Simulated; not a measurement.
**CH2BFGa (charge +1): density, localisation and related maps**

Input file:

```
crystal:
  periodic: [false, false, false]
  atoms:
    - {symbol: C, position_ang: [0.206947, -0.860162, 1.538816]}
    - {symbol: B, position_ang: [-1.210546, -0.681906, 1.444070]}
    - {symbol: F, position_ang: [-2.439751, -0.384180, 1.400023]}
    - {symbol: Ga, position_ang: [1.513152, 1.095732, 2.191367]}
    - {symbol: H, position_ang: [0.707235, -1.075578, 0.571775]}
    - {symbol: H, position_ang: [0.529075, -1.549975, 2.346437]}
basis:
  gaussian:
    orbitals: def2-TZVPD
total_charge: 1
hamiltonian:
  xc: pbe0
output:
  forces: true
  orbitals: {seedname: orbitals}
```

Run with:

```sh
dft run input.yaml --threads 1 --pin off --max-ram 2610MiB --events-out events.jsonl --progress --plain --runs-dir runs
```

Geometry: BLYP-D3(BJ)/def2-SVP.

Level of theory: isolated molecule in a Gaussian basis; Kohn-Sham density functional theory, functional PBE0.

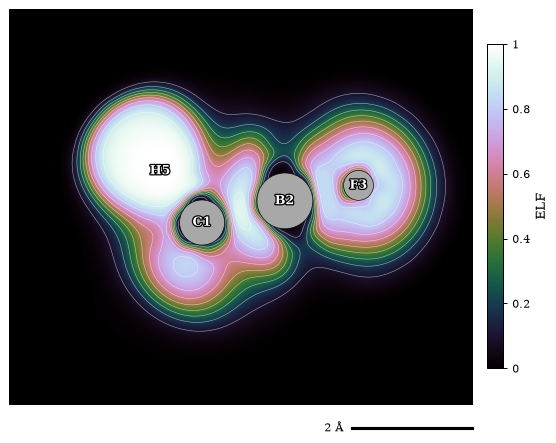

Figure 1. Electron localisation function on the plane of atoms B2, C1 and H5. Grey discs cover the atomic cores.

Read the bonding off the picture.

Answer.
- Atoms in the plane: C, B, F and H.
- B–F (1.27 Å): the ELF peaks at about 0.85 between the atoms, as expected for a short, strongly polar bond.
- C–B (1.43 Å): the ELF peaks at about 0.95 between the atoms; localised, covalent bonding.
- C–H (1.11 Å): the ELF climbs to about 1 towards the hydrogen, as it does in any bond to H (a covalent bond by its length).
- The ELF also peaks beside F3, away from the bonds: lone-pair regions.

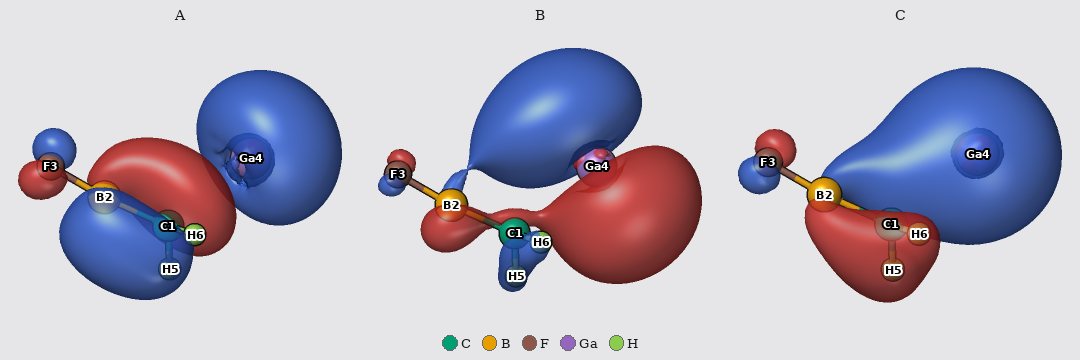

Figure 2. Three frontier orbitals at ±0.08 Å⁻³ᐟ² (red and blue are the two phases), in no order.

Order the three orbitals by energy and name them.

Answer. C is the HOMO−1 (−15.60 eV). By Hirshfeld shares it lies mainly on Ga4 (about 70 %) and C1 (about 20 %). A is the HOMO (−12.15 eV). By Hirshfeld shares it lies mainly on Ga4 (about 40 %), C1 (about 35 %) and B2 (about 15 %). B is the LUMO (−6.69 eV). By Hirshfeld shares it lies mainly on Ga4 (about 85 %).

What is the HOMO–LUMO gap?

Answer. 5.46 eV between the orbital energies.

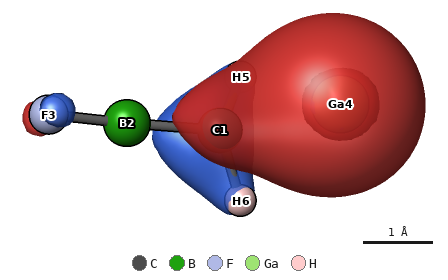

Figure 3. The HOMO−1 at ±0.15 Å⁻³ᐟ² (blue and red are the two phases), seen from one side.

What is the character of this orbital?

Answer. By Hirshfeld shares it lies mainly on Ga4 (about 70 %) and C1 (about 20 %). Its energy is −15.60 eV.

The run behind this (6 atoms in its input) took 16 s of wall time on one thread of Intel Xeon at 2.5 GHz (Skylake/Cascade Lake). The host was shared with other jobs. The program was a development build.
